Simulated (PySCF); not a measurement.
# C2H3BN2Se: core binding energies at several levels of theory, part 3 of 4

PySCF 2.14.0. Atoms count from 0. The steps go on from the part before.

## Step 8: Core holes by ΔSCF: SCAN, X2C

What the job is given:

```
{"job": {"kind": "xps", "basis": "pcX-1"}, "charge": 0, "multiplicity": 1}
N     -1.589531     1.505571    -1.933742
C     -1.263668     0.489670    -1.477844
B     -0.814247    -0.882728    -0.847165
N      0.202664    -0.533189     0.262378
C      0.959332    -0.253662     1.086055
Se     2.165528     0.105677     2.406600
H     -1.730586    -1.466813    -0.294167
H     -0.218482    -1.591449    -1.640562
H      2.064319     1.556458     2.160493
```

Level: delta-SCF UKS SCAN, pcX-1 on the ionised atom, pcseg-1 elsewhere, spin-free X2C.

Standard output:

```text
ground state, core basis on atom 0 (N), 122 functions
  cycle   1  E = -2635.64908271  |g| = 4.39e-01
  cycle   2  E = -2635.38309689  |g| = 1.11e+00
  cycle   3  E = -2635.70677510  |g| = 1.36e-01
  cycle   4  E = -2635.71104129  |g| = 5.17e-02
  cycle   5  E = -2635.71140083  |g| = 3.37e-02
  cycle   6  E = -2635.71163419  |g| = 1.34e-02
  cycle   7  E = -2635.71167692  |g| = 3.24e-03
  cycle   8  E = -2635.71167775  |g| = 9.87e-04
  cycle   9  E = -2635.71167898  |g| = 9.34e-05
  E(ground) = -2635.72797616 Eh
hole in N 1s of atom 0
  cycle   1  E = -2620.17111872  |g| = 1.84e+00
  cycle   2  E = -2617.21962229  |g| = 2.53e+00
  cycle   3  E = -2617.01841953  |g| = 1.90e+00
  cycle   4  E = -2620.75054758  |g| = 4.81e-01
  cycle   5  E = -2620.62012981  |g| = 7.17e-01
  cycle   6  E = -2620.85700616  |g| = 1.43e-01
  cycle   7  E = -2620.86416860  |g| = 7.26e-02
  cycle   8  E = -2620.86664929  |g| = 1.22e-02
  cycle   9  E = -2620.86681121  |g| = 6.82e-03
  cycle  10  E = -2620.86689718  |g| = 4.69e-03
  cycle  11  E = -2620.86691987  |g| = 1.88e-03
  cycle  12  E = -2620.86692165  |g| = 1.13e-03
  cycle  13  E = -2620.86692334  |g| = 4.05e-04
  E(ion) = -2620.88440505 Eh   <S^2> = 0.8088   hole on atom = 1.000   binding energy = 403.914 eV
ground state, core basis on atom 1 (C), 122 functions
  cycle   1  E = -2635.70737118  |g| = 7.67e-02
  cycle   2  E = -2635.69660943  |g| = 2.30e-01
  cycle   3  E = -2635.70856674  |g| = 1.56e-02
  cycle   4  E = -2635.70858538  |g| = 1.35e-02
  cycle   5  E = -2635.70862567  |g| = 3.20e-03
  cycle   6  E = -2635.70862748  |g| = 4.91e-04
  E(ground) = -2635.72844891 Eh
hole in C 1s of atom 1
  cycle   1  E = -2624.48389647  |g| = 1.50e+00
  cycle   2  E = -2621.87005162  |g| = 2.20e+00
  cycle   3  E = -2621.87724586  |g| = 1.72e+00
  cycle   4  E = -2624.89786392  |g| = 5.50e-01
  cycle   5  E = -2624.92590676  |g| = 4.80e-01
  cycle   6  E = -2625.02130540  |g| = 7.72e-02
  cycle   7  E = -2625.02382667  |g| = 6.14e-02
  cycle   8  E = -2625.02559105  |g| = 1.73e-02
  cycle   9  E = -2625.02580099  |g| = 5.19e-03
  cycle  10  E = -2625.02587211  |g| = 3.32e-03
  cycle  11  E = -2625.02590824  |g| = 2.56e-03
  cycle  12  E = -2625.02592303  |g| = 1.97e-03
  cycle  13  E = -2625.02592958  |g| = 4.93e-04
  E(ion) = -2625.04452198 Eh   <S^2> = 0.8208   hole on atom = 1.000   binding energy = 290.724 eV
ground state, core basis on atom 2 (B), 122 functions
  cycle   1  E = -2635.70858627  |g| = 5.36e-02
  cycle   2  E = -2635.70411618  |g| = 1.47e-01
  cycle   3  E = -2635.70911242  |g| = 1.69e-02
  cycle   4  E = -2635.70915648  |g| = 1.03e-02
  cycle   5  E = -2635.70917807  |g| = 4.25e-03
  cycle   6  E = -2635.70918427  |g| = 3.53e-04
  E(ground) = -2635.72853054 Eh
hole in B 1s of atom 2
  cycle   1  E = -2628.11477317  |g| = 1.18e+00
  cycle   2  E = -2626.24742796  |g| = 2.03e+00
  cycle   3  E = -2628.00879969  |g| = 1.01e+00
  cycle   4  E = -2628.44741576  |g| = 4.16e-01
  cycle   5  E = -2628.51711880  |g| = 1.10e-01
  cycle   6  E = -2628.52195102  |g| = 7.24e-02
  cycle   7  E = -2628.52487039  |g| = 2.05e-02
  cycle   8  E = -2628.52495857  |g| = 1.60e-02
  cycle   9  E = -2628.52508247  |g| = 3.14e-03
  cycle  10  E = -2628.52508916  |g| = 1.37e-03
  cycle  11  E = -2628.52509584  |g| = 8.72e-04
  cycle  12  E = -2628.52509896  |g| = 4.68e-04
  E(ion) = -2628.54646041 Eh   <S^2> = 0.7672   hole on atom = 1.000   binding energy = 195.434 eV
ground state, core basis on atom 3 (N), 122 functions
  cycle   1  E = -2635.71307828  |g| = 4.20e-02
  cycle   2  E = -2635.71102628  |g| = 1.05e-01
  cycle   3  E = -2635.71331921  |g| = 1.52e-02
  cycle   4  E = -2635.71334884  |g| = 1.06e-02
  cycle   5  E = -2635.71337728  |g| = 4.31e-03
  cycle   6  E = -2635.71337681  |g| = 7.87e-04
  cycle   7  E = -2635.71338066  |g| = 7.91e-05
  E(ground) = -2635.72948963 Eh
hole in N 1s of atom 3
  cycle   1  E = -2620.01935053  |g| = 1.86e+00
  cycle   2  E = -2614.86528448  |g| = 3.16e+00
  cycle   3  E = -2619.20053630  |g| = 1.61e+00
  cycle   4  E = -2620.58197730  |g| = 5.73e-01
  cycle   5  E = -2618.51309167  |g| = 1.48e+00
  cycle   6  E = -2620.68188458  |g| = 3.19e-01
  cycle   7  E = -2620.72300038  |g| = 1.16e-01
  cycle   8  E = -2620.73593743  |g| = 4.62e-02
  cycle   9  E = -2620.73720377  |g| = 2.34e-02
  cycle  10  E = -2620.73746877  |g| = 7.93e-03
  cycle  11  E = -2620.73754332  |g| = 4.50e-03
  cycle  12  E = -2620.73758815  |g| = 2.31e-03
  cycle  13  E = -2620.73760603  |g| = 9.00e-04
  cycle  14  E = -2620.73761103  |g| = 3.75e-04
  E(ion) = -2620.75448709 Eh   <S^2> = 0.8060   hole on atom = 1.000   binding energy = 407.491 eV
ground state, core basis on atom 4 (C), 122 functions
  cycle   1  E = -2635.70713004  |g| = 7.31e-02
  cycle   2  E = -2635.69803758  |g| = 2.13e-01
  cycle   3  E = -2635.70815960  |g| = 1.56e-02
  cycle   4  E = -2635.70817523  |g| = 1.40e-02
  cycle   5  E = -2635.70821924  |g| = 3.29e-03
  cycle   6  E = -2635.70822197  |g| = 9.61e-04
  cycle   7  E = -2635.70822504  |g| = 2.18e-04
  E(ground) = -2635.72729683 Eh
hole in C 1s of atom 4
  cycle   1  E = -2624.32051796  |g| = 1.51e+00
  cycle   2  E = -2613.46047917  |g| = 3.35e+00
  cycle   3  E = -2616.46236987  |g| = 2.52e+00
  cycle   4  E = -2624.63125127  |g| = 7.02e-01
  cycle   5  E = -2623.29503450  |g| = 1.70e+00
  cycle   6  E = -2624.88416888  |g| = 2.00e-01
  cycle   7  E = -2624.88846958  |g| = 1.77e-01
  cycle   8  E = -2624.90412890  |g| = 8.46e-02
  cycle   9  E = -2624.90686442  |g| = 2.85e-02
  cycle  10  E = -2624.90725537  |g| = 6.06e-03
  cycle  11  E = -2624.90729359  |g| = 3.01e-03
  cycle  12  E = -2624.90731078  |g| = 2.59e-03
  cycle  13  E = -2624.90731948  |g| = 9.91e-04
  cycle  14  E = -2624.90732112  |g| = 3.75e-04
  E(ion) = -2624.92627616 Eh   <S^2> = 0.8255   hole on atom = 1.000   binding energy = 293.911 eV
```

Wall time 25 s (1 thread of Arm Neoverse V1, shared host); peak memory 0.38 GiB.

Binding energies by hole, beside the orbital energy of the ground state; the difference holds orbital relaxation and, for a density functional, its self-interaction error:

```
     hole  stands for                       environment  ΔSCF (eV)  −ε (eV)   ⟨S²⟩
N1s on N0          N0                  nitrile nitrogen     403.91    384.7  0.809
C1s on C1          C1                    nitrile carbon     290.72    273.0  0.821
B1s on B2          B2         boron bonded to C, N, 2 H     195.43    179.7  0.767
N1s on N3          N3  donor nitrogen of a Lewis adduct     407.49    388.9  0.806
C1s on C4          C4             nitrilium-type carbon     293.91    277.5  0.825
```

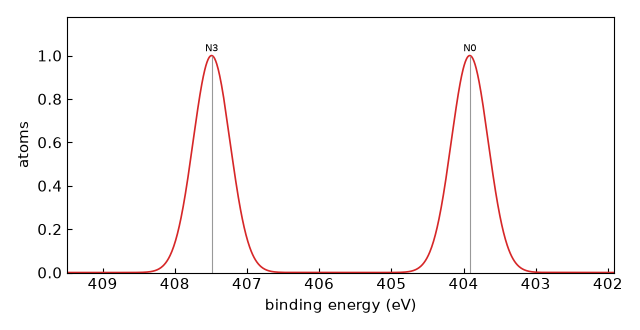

The N1s photoelectron lines, weighted by the number of atoms. Lines are broadened to a width of 0.60 eV (Gaussian).

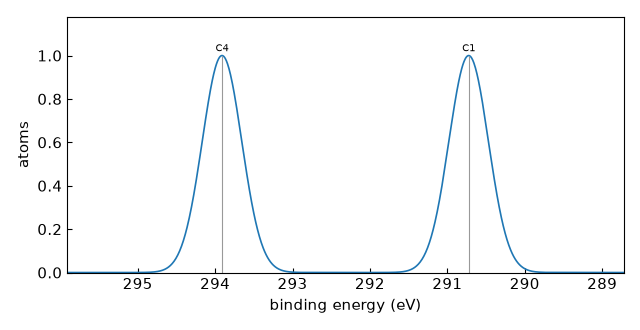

The C1s photoelectron lines, weighted by the number of atoms. Lines are broadened to a width of 0.60 eV (Gaussian).

## Step 9: X-ray photoelectron lines: SCAN, X2C

Same as in step 8 but for these lines:

```diff
@@ -1,2 +1,2 @@
-{"job": {"kind": "xps", "basis": "pcX-1"}, "charge": 0, "multiplicity": 1}
+{"job": {"kind": "xps", "basis": "def2-TZVP"}, "charge": 0, "multiplicity": 1}
 N     -1.589531     1.505571    -1.933742
```

Method: delta-SCF UKS SCAN, def2-TZVP on the ionised atom, pcseg-1 elsewhere, spin-free X2C.

Standard output:

```text
ground state, core basis on atom 0 (N), 129 functions
  cycle   1  E = -2635.67567727  |g| = 4.55e-01
  cycle   2  E = -2635.38485499  |g| = 1.15e+00
  cycle   3  E = -2635.73644776  |g| = 1.41e-01
  cycle   4  E = -2635.74111974  |g| = 5.06e-02
  cycle   5  E = -2635.74170403  |g| = 1.50e-02
  cycle   6  E = -2635.74174291  |g| = 1.01e-02
  cycle   7  E = -2635.74176498  |g| = 4.09e-03
  cycle   8  E = -2635.74176927  |g| = 1.25e-03
  cycle   9  E = -2635.74177028  |g| = 1.48e-04
  E(ground) = -2635.75873149 Eh
hole in N 1s of atom 0
  cycle   1  E = -2620.19521856  |g| = 1.79e+00
  cycle   2  E = -2617.22628971  |g| = 2.37e+00
  cycle   3  E = -2614.40219934  |g| = 2.52e+00
  cycle   4  E = -2620.76578968  |g| = 4.42e-01
  cycle   5  E = -2620.64938537  |g| = 7.28e-01
  cycle   6  E = -2620.87250633  |g| = 9.92e-02
  cycle   7  E = -2620.87458506  |g| = 7.71e-02
  cycle   8  E = -2620.87711674  |g| = 2.60e-02
  cycle   9  E = -2620.87757354  |g| = 7.95e-03
  cycle  10  E = -2620.87767673  |g| = 5.13e-03
  cycle  11  E = -2620.87771322  |g| = 3.55e-03
  cycle  12  E = -2620.87772434  |g| = 1.70e-03
  cycle  13  E = -2620.87772619  |g| = 2.33e-04
  E(ion) = -2620.89543933 Eh   <S^2> = 0.8089   hole on atom = 1.000   binding energy = 404.451 eV
ground state, core basis on atom 1 (C), 129 functions
  cycle   1  E = -2635.73146784  |g| = 2.91e-02
  cycle   2  E = -2635.73004372  |g| = 8.41e-02
  cycle   3  E = -2635.73163904  |g| = 7.16e-03
  cycle   4  E = -2635.73164727  |g| = 5.18e-03
  cycle   5  E = -2635.73165220  |g| = 1.46e-03
  cycle   6  E = -2635.73165393  |g| = 3.21e-04
  E(ground) = -2635.75197485 Eh
hole in C 1s of atom 1
  cycle   1  E = -2624.50447775  |g| = 1.46e+00
  cycle   2  E = -2621.88483081  |g| = 2.07e+00
  cycle   3  E = -2621.43816559  |g| = 1.89e+00
  cycle   4  E = -2624.96303172  |g| = 3.76e-01
  cycle   5  E = -2624.94647637  |g| = 4.37e-01
  cycle   6  E = -2625.03116604  |g| = 7.44e-02
  cycle   7  E = -2625.03258528  |g| = 5.87e-02
  cycle   8  E = -2625.03369016  |g| = 3.06e-02
  cycle   9  E = -2625.03427201  |g| = 8.52e-03
  cycle  10  E = -2625.03434017  |g| = 5.67e-03
  cycle  11  E = -2625.03439061  |g| = 3.35e-03
  cycle  12  E = -2625.03442494  |g| = 1.44e-03
  cycle  13  E = -2625.03443106  |g| = 4.40e-04
  E(ion) = -2625.05306949 Eh   <S^2> = 0.8134   hole on atom = 1.000   binding energy = 291.132 eV
ground state, core basis on atom 2 (B), 129 functions
  cycle   1  E = -2635.72196020  |g| = 4.50e-02
  cycle   2  E = -2635.71898450  |g| = 1.19e-01
  cycle   3  E = -2635.72230756  |g| = 1.78e-02
  cycle   4  E = -2635.72236871  |g| = 7.23e-03
  cycle   5  E = -2635.72237780  |g| = 3.06e-03
  cycle   6  E = -2635.72237953  |g| = 3.21e-04
  E(ground) = -2635.74164249 Eh
hole in B 1s of atom 2
  cycle   1  E = -2628.12525835  |g| = 1.15e+00
  cycle   2  E = -2626.27870748  |g| = 1.94e+00
  cycle   3  E = -2627.95753177  |g| = 1.06e+00
  cycle   4  E = -2628.45895120  |g| = 3.79e-01
  cycle   5  E = -2628.51849162  |g| = 1.03e-01
  cycle   6  E = -2628.52244482  |g| = 6.84e-02
  cycle   7  E = -2628.52532274  |g| = 1.35e-02
  cycle   8  E = -2628.52535072  |g| = 1.31e-02
  cycle   9  E = -2628.52542845  |g| = 3.52e-03
  cycle  10  E = -2628.52544006  |g| = 1.33e-03
  cycle  11  E = -2628.52544266  |g| = 8.32e-04
  cycle  12  E = -2628.52544544  |g| = 4.49e-04
  E(ion) = -2628.54726953 Eh   <S^2> = 0.7649   hole on atom = 1.000   binding energy = 195.769 eV
ground state, core basis on atom 3 (N), 129 functions
  cycle   1  E = -2635.74317250  |g| = 1.79e-02
  cycle   2  E = -2635.74286525  |g| = 3.96e-02
  cycle   3  E = -2635.74321475  |g| = 1.05e-02
  cycle   4  E = -2635.74323485  |g| = 3.56e-03
  cycle   5  E = -2635.74323726  |g| = 1.52e-03
  cycle   6  E = -2635.74324060  |g| = 5.77e-04
  cycle   7  E = -2635.74323898  |g| = 1.31e-04
  E(ground) = -2635.75978818 Eh
hole in N 1s of atom 3
  cycle   1  E = -2620.04933109  |g| = 1.81e+00
  cycle   2  E = -2615.09176087  |g| = 3.00e+00
  cycle   3  E = -2619.22816140  |g| = 1.60e+00
  cycle   4  E = -2620.60716544  |g| = 5.55e-01
  cycle   5  E = -2619.43827326  |g| = 1.11e+00
  cycle   6  E = -2620.70258740  |g| = 2.73e-01
  cycle   7  E = -2620.73889541  |g| = 1.28e-01
  cycle   8  E = -2620.74973022  |g| = 4.64e-02
  cycle   9  E = -2620.75079993  |g| = 3.11e-02
  cycle  10  E = -2620.75130259  |g| = 1.00e-02
  cycle  11  E = -2620.75141138  |g| = 4.14e-03
  cycle  12  E = -2620.75144438  |g| = 2.60e-03
  cycle  13  E = -2620.75146652  |g| = 1.09e-03
  cycle  14  E = -2620.75147133  |g| = 4.94e-04
  E(ion) = -2620.76838098 Eh   <S^2> = 0.8065   hole on atom = 1.000   binding energy = 407.937 eV
ground state, core basis on atom 4 (C), 129 functions
  cycle   1  E = -2635.73618758  |g| = 1.56e-02
  cycle   2  E = -2635.73612861  |g| = 2.30e-02
  cycle   3  E = -2635.73621174  |g| = 1.36e-02
  cycle   4  E = -2635.73625246  |g| = 2.26e-03
  cycle   5  E = -2635.73625034  |g| = 1.28e-03
  cycle   6  E = -2635.73625083  |g| = 4.74e-04
  E(ground) = -2635.75578906 Eh
hole in C 1s of atom 4
  cycle   1  E = -2624.34883200  |g| = 1.47e+00
  cycle   2  E = -2613.46918366  |g| = 3.21e+00
  cycle   3  E = -2616.42900224  |g| = 2.52e+00
  cycle   4  E = -2624.62375090  |g| = 7.30e-01
  cycle   5  E = -2623.74014993  |g| = 1.44e+00
  cycle   6  E = -2624.90216257  |g| = 1.74e-01
  cycle   7  E = -2624.88454425  |g| = 2.55e-01
  cycle   8  E = -2624.91912886  |g| = 4.62e-02
  cycle   9  E = -2624.92008650  |g| = 2.02e-02
  cycle  10  E = -2624.92034866  |g| = 5.71e-03
  cycle  11  E = -2624.92037630  |g| = 4.49e-03
  cycle  12  E = -2624.92039634  |g| = 2.25e-03
  cycle  13  E = -2624.92040782  |g| = 8.21e-04
  cycle  14  E = -2624.92040952  |g| = 3.00e-04
  E(ion) = -2624.93926021 Eh   <S^2> = 0.8178   hole on atom = 1.000   binding energy = 294.333 eV
```

It took 30 s on 1 thread of Arm Neoverse V1, shared host; peak memory 0.4 GiB.

The holes in one table. −ε is the ground-state orbital energy:

```
     hole  stands for                       environment  ΔSCF (eV)  −ε (eV)   ⟨S²⟩
N1s on N0          N0                  nitrile nitrogen     404.45    384.8  0.809
C1s on C1          C1                    nitrile carbon     291.13    273.1  0.813
B1s on B2          B2         boron bonded to C, N, 2 H     195.77    179.8  0.765
N1s on N3          N3  donor nitrogen of a Lewis adduct     407.94    388.8  0.807
C1s on C4          C4             nitrilium-type carbon     294.33    277.5  0.818
```

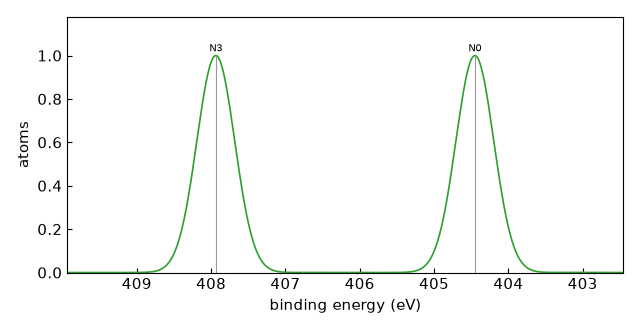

The N1s photoelectron lines, weighted by the number of atoms. Lines are broadened to a width of 0.60 eV (Gaussian).

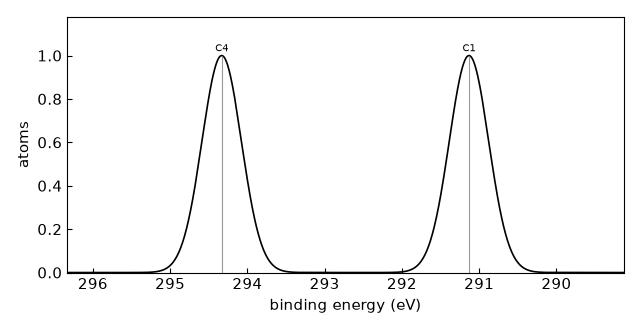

The C1s photoelectron lines, weighted by the number of atoms. Lines are broadened to a width of 0.60 eV (Gaussian).

(Continued in part 4 of 4.)
